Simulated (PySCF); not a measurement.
## Electronic structure of C$_{4}$H$_{9}$NSi$_{2}$ in real space

```xyz
16

N     1.2300    3.2238   -1.0752
C     0.9135    2.1252   -0.9911
Si    0.4677    0.3119   -0.8463
Si    2.3894   -0.9696   -0.6595
C    -0.6310    0.2085    0.6856
C    -2.1063    0.4835    0.6018
C    -1.6246   -0.9139    0.8020
H    -0.3738    0.0903   -2.0368
H     2.0551   -2.3892   -0.5092
H     3.2333   -0.8367   -1.8471
H     3.1895   -0.5834    0.5046
H    -0.1617    0.5038    1.6184
H    -2.5263    0.7482   -0.3570
H    -2.5785    0.9892    1.4308
H    -1.7690   -1.3761    1.7674
H    -1.7148   -1.6065   -0.0226
```

Geometry: GFN2-xTB.

These are results of PBE0/def2-SVPD, SCF density, gas phase (PySCF), not measurements.

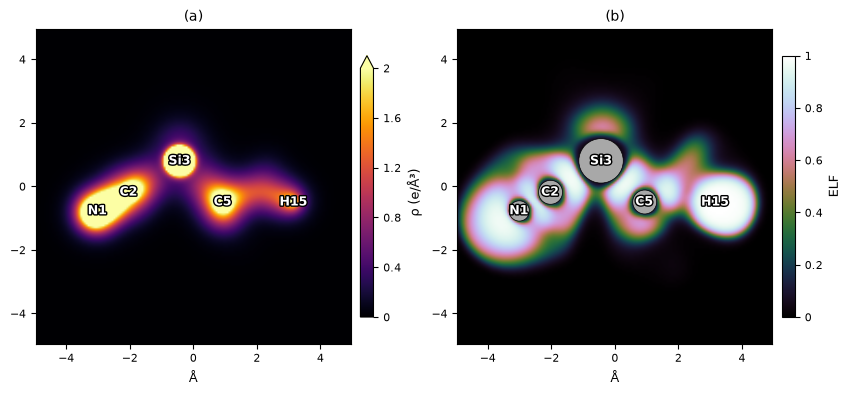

Figure 1. (a) total electron density; (b) electron localisation function on the plane of atoms C2, Si3 and C5. Grey discs cover the atomic cores in the ELF map.

Q: What does the map show?

A:
- The section cuts through N, C, Si and H sites.
- C–N (1.15 Å): ρ at the midpoint is about 3.6 e/Å³; the ELF peaks at about 0.90 between the atoms (a short, multiple covalent bond).
- C–Si (1.87 Å): ρ is about 0.88 e/Å³ halfway; the ELF peaks at about 1 between the atoms: a shared electron pair.
- The ELF also peaks beside N1, away from the bonds: lone-pair regions.

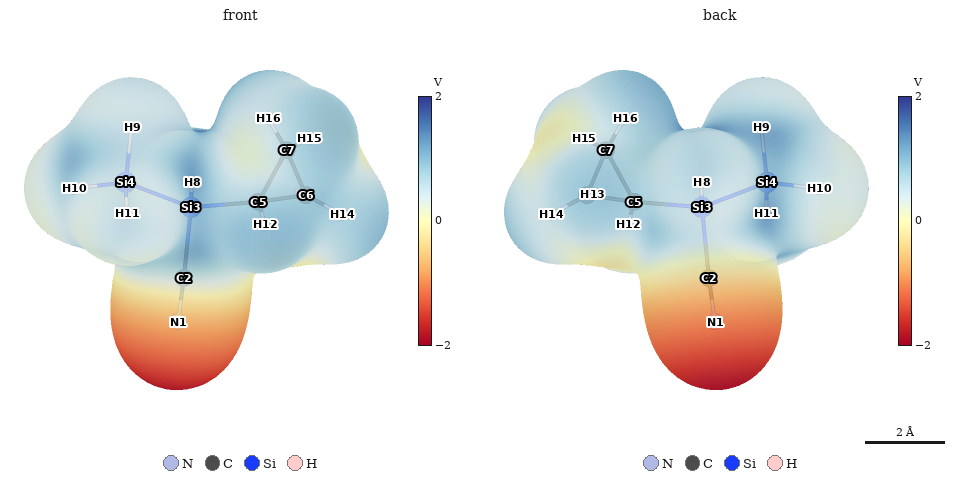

Figure 2. The electrostatic potential painted on the density surface at 0.002 e/bohr³, seen from the front and from behind; red is negative and blue positive.

Q: Where is the surface potential most negative and most positive?

A: The most negative region (about −1.9 V, or −44 kcal/mol for a unit charge) lies over N1, the most positive (about +1.5 V, or +35 kcal/mol for a unit charge) over Si3. N1 is a likely acceptor of a hydrogen bond.

Q: What dipole moment does the calculation give?

A: Its dipole moment is 4.28 D.

Time and hardware: the TDDFT PBE0/def2-SVPD run behind this (16 atoms in its input) took 86 s on one thread of Arm Neoverse N1, with a peak memory of 0.84 GiB. The host was shared with other jobs.
